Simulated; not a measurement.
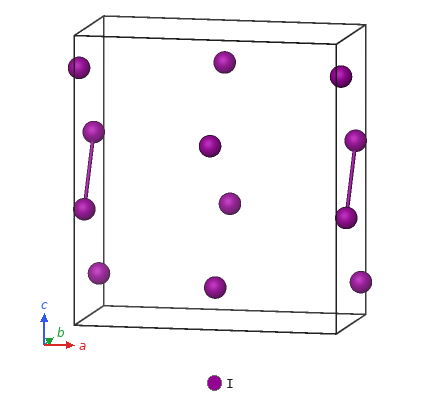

I (Cmce, No. 64): coordinates from a relaxation at fixed volume with DFT PBE, spin-orbit coupling, plane waves, PAW.

```
I
1.0
     9.11159    0.00000    0.00000
     0.00000    4.56386    0.00000
     0.00000    0.00000    9.94573
I
8
Cartesian
  4.5558 0.7328 6.1897
  4.5558 3.8311 3.7561
  4.5558 3.0147 8.7289
  4.5558 1.5491 1.2168
  0.0000 3.0147 6.1897
  0.0000 1.5491 3.7561
  0.0000 0.7328 8.7289
  0.0000 3.8311 1.2168
```

What will a dark-field STEM-like image along [101] show? Simulated incoherent Z contrast: every atom adds Z^1.6 spread by a probe of 0.79 Å full width; channelling and multiple scattering are left out. The probe carries 25 % of its weight in a tail 2.5 times as wide. The display is stretched by a gamma of 0.65; percentages refer to the linear signal. The speckle of an amorphous layer was added.

Answer. The columns repeat on a centred rectangular net of 4.56 × 6.72 Å (plane group c2mm). All columns are alike (I). The shortest distance between visible columns is 1.47 Å in projection. Along the beam the structure repeats every 13.49 Å (by the cell; the image doesn't show it).

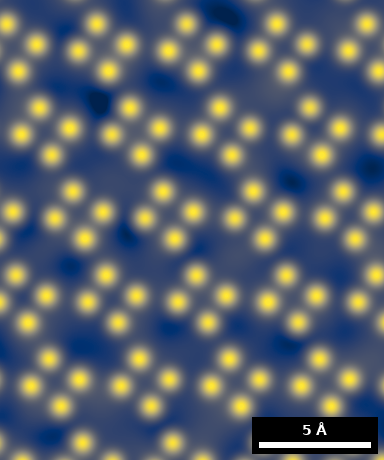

The simulated image.

Time and hardware: a run of the PBE fixed-volume relaxation with spin-orbit coupling behind this (4 atoms in its input) took 3.3 min of wall time on 4 threads (processor not recorded). The program was a development build.
